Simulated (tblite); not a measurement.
**Frequency calculation of C3H8GeOSi (charge +1)**

System: C3H8GeOSi, charge +1, multiplicity 2.
Method: GFN2-xTB harmonic vibrations, gas phase (tblite 0.8.0).

It belongs to a series of runs on one base structure; here: electron removed.

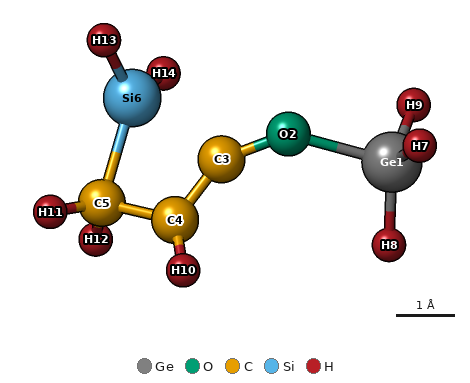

Figure 1. The input geometry (ball-and-stick view, seen at a tilt; atoms are numbered from 1 in the order of the input). Sticks mark near contacts. Bond lengths as drawn: C–C 1.32 to 1.51 Å, C–H 1.08 to 1.09 Å, C–O 1.27 Å, C–Si 1.91 Å, Ge–H 1.49 to 1.50 Å, Ge–O 1.88 Å and H–Si 1.45 to 1.46 Å.

**The input**
```
{"job": {"kind": "ir", "xc": "GFN2-xTB", "basis": "xTB"}, "charge": 1, "multiplicity": 2}
Ge     2.897489     0.446226     0.154888
O      1.180155    -0.051731     0.723734
C      0.037034    -0.274516     0.223975
C     -0.627678    -0.941654    -0.704945
C     -2.063288    -0.467298    -0.733126
Si    -1.790269     0.627402     0.807920
H      3.660482    -0.540728     0.971223
H      2.879055     0.255403    -1.332354
H      2.919463     1.864383     0.628494
H     -0.264175    -1.801489    -1.250470
H     -2.767996    -1.293143    -0.620125
H     -2.313064     0.035632    -1.668344
H     -2.138605     0.072161     2.106249
H     -1.609281     2.068879     0.670715
```

The first line tells a small driver script what to run in tblite; the rest is the geometry in Å.

Command:
```bash
OMP_NUM_THREADS=1 python <driver script> task.json out
```

**Log**
```
mode    cm-1     km/mol
  1      16.0      3.09
  2      35.0      0.69
  3      72.2      1.54
  4     168.5      6.79
  5     181.5      9.62
  6     303.6     30.93
  7     340.0     13.36
  8     348.7     65.07
  9     396.2     11.59
 10     438.9     41.38
 11     511.0     43.99
 12     529.0     60.00
 13     546.9    103.58
 14     599.0     38.70
 15     666.7     65.99
 16     693.6    159.29
 17     705.9    145.40
 18     750.5     38.55
 19     753.1    141.85
 20     765.3      7.74
 21     769.2    151.82
 22     984.7      9.23
 23    1034.6      8.12
 24    1064.1     64.79
 25    1165.9     19.41
 26    1226.0     88.47
 27    1411.5     11.33
 28    1747.0    330.74
 29    1967.2     36.56
 30    2063.4    269.89
 31    2094.1    221.82
 32    2300.8    105.88
 33    2349.5    165.04
 34    2968.0      0.74
 35    2988.2      3.04
 36    3032.5     12.75
```

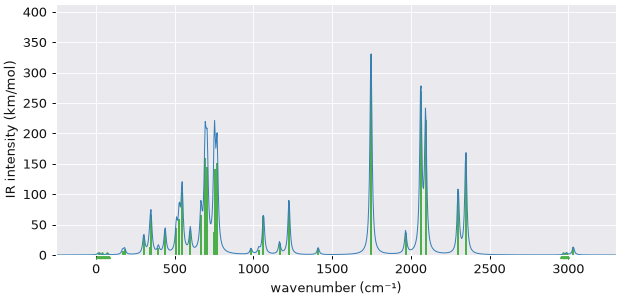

Figure 2. Harmonic infrared spectrum, unscaled: sticks (degenerate modes added up, dark ones marked on the axis) with a Lorentzian envelope of 16 cm⁻¹ full width, scaled to the tallest stick. 36 modes from 16 to 3032 cm⁻¹, none imaginary. The strongest line is at 1747 cm⁻¹ (331 km/mol).

**Results in brief**

| quantity | value |
| --- | --- |
| outcome | converged |
| total energy | −482.2594 eV |
| zero-point energy | 54.3070 kcal/mol |
| hardware | 1 CPU thread, shared host |
| peak memory | 0.18 GiB |

Run time: the GFN2-xTB harmonic vibrations run behind this (14 atoms in its input) took 0.46 s on one thread of Arm Neoverse V1. The machine was shared with other jobs, which can slow a run.
